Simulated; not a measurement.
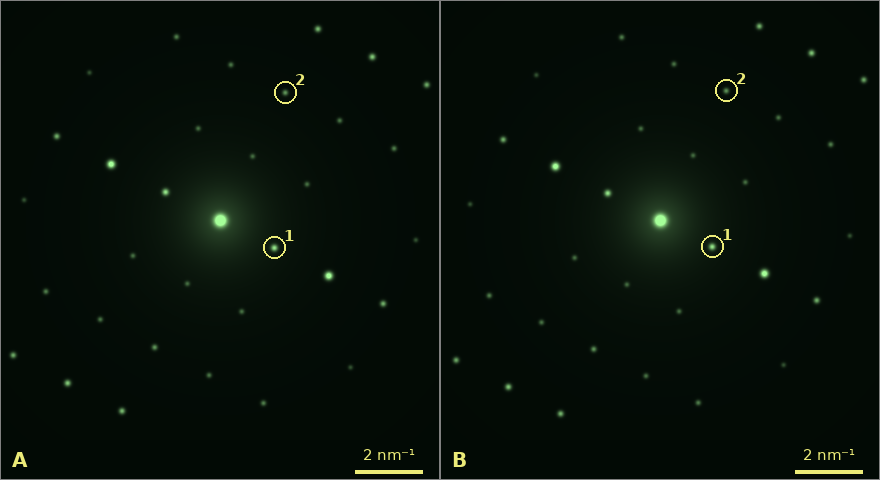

Kinematic electron diffraction patterns (200 kV, B = 0.5 Å², same scale) along [110] of the run's own cell, for the start and the end of one relaxation of Al3Sb2Pt with DFT PBE, scalar-relativistic, plane waves, PAW. k mesh 12×12×8. The start is a generated model structure, and the relaxation ends in the nearest stationary point of its symmetry, not necessarily the ground state. Spot 1 is 0 0 -1 and spot 2 is -2 2 0 in both.

Start structure:

```
CELL_PARAMETERS angstrom
5.35102 0.00000 0.00000
-2.67551 4.63412 0.00000
0.00000 0.00000 5.42333
ATOMIC_POSITIONS crystal
Al 0.50000 0.00000 0.50000
Al 0.50000 0.50000 0.50000
Al 0.00000 0.50000 0.50000
Sb 0.33333 0.66667 0.00000
Sb 0.66667 0.33333 0.00000
Pt 0.00000 0.00000 0.00000
```

**Which pattern belongs to the start structure, and which to the relaxed one?**

A is the start: its cell gives d(1) = 5.423 Å, d(2) = 2.317 Å and an angle of 90.0°. B is the relaxed structure, with d(1) = 5.647 Å (+4.1 %), d(2) = 2.284 Å (-1.4 %) and 90.0°.

**Summarise the relaxation behind the change.**

The volume changed by +1.2 % to 22.69 Å³ an atom; the fractional coordinates hardly changed; the space group stayed P6/mmm (No. 191); the free energy fell by 7.6 meV an atom. Relaxed cell: a = 5.276 Å, b = 5.276 Å, c = 5.647 Å, α = 90.00°, β = 90.00°, γ = 120.00°.

Cost: the PBE cell relaxation behind this (6 atoms in its input) took 2.2 min of wall time on one thread of Arm Neoverse V2, with a peak memory of 0.62 GiB. The command was `dft run input.yaml --threads 1 --pin off --max-ram 2560MiB --backend cpu --events-out ev --progress --plain --runs-dir out`. The host was shared, and the program was a development build.
